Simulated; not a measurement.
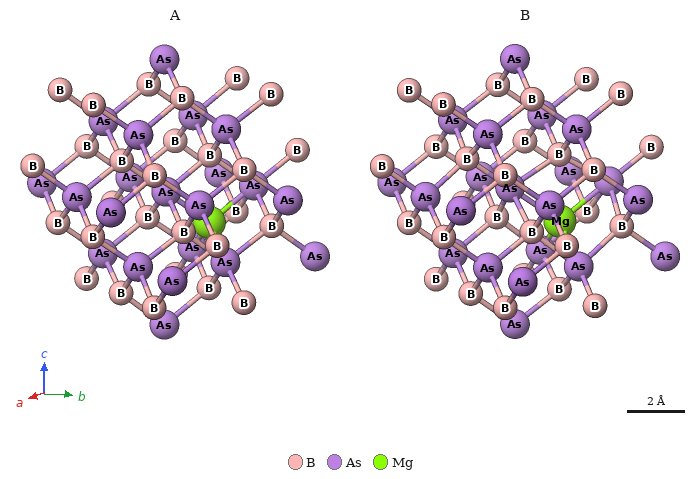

Two geometries of a defect cell of composition B32As32Mg (cell charge −1), drawn at one scale. One is the start of a relaxation, the other its converged end. Style: ball-and-stick. Shown: the atoms within 5.8 Å of the atom that moves most (axes of the cell of the calculation (origin shifted)), slightly off an axis.

All numbers below come from DFT, PBEsol, PAW, plane waves. Settings: plane-wave cutoff 420 eV; k-point mesh 1 × 1 × 1; mesh shifted by (0.25, 0.25, 0.25); collinear spin; atoms relaxed in a fixed cell; force threshold 0.03 eV/Å; at most 80 steps.

Question: Which one is relaxed?

Answer: Structure B is the relaxed one. The atom that moves furthest is an As atom (0.28 Å along [1 −1 1]). Largest moves by element: As 0.28 Å, B 0.19 Å, Mg 0.07 Å. The lattice vectors keep their values. Among the contacts that change: As–As 3.314 → 3.765 Å, As–Mg 2.040 → 2.299 Å, As–Mg 2.079 → 2.296 Å, As–B 2.004 → 2.167 Å. Among the angles between lasting bonds that change: As–B–As 108.0° → 120.7°, As–B–As 108.6° → 120.6°, As–B–As 107.7° → 118.3°. Over 6 geometry steps the energy falls by 3.940 eV per cell of the calculation. The largest force component goes from 5.2 to 0.027 eV/Å.

Limits of the set-up: the cell is charged, on a uniform background, and energies carry no finite-size correction.

The PBEsol relaxation behind this (65 atoms in its input) took 7.7 s of wall time on one NVIDIA GB200 GPU, with 8 threads of Arm Neoverse V2. Launch command: `dft run in.yaml --threads 8 --pin off --max-ram 118750MiB --runs-dir r --events-out ev --progress --plain --backend cuda --devices 0, --max-vram 170GiB`. The host was shared, and the program was a development build.
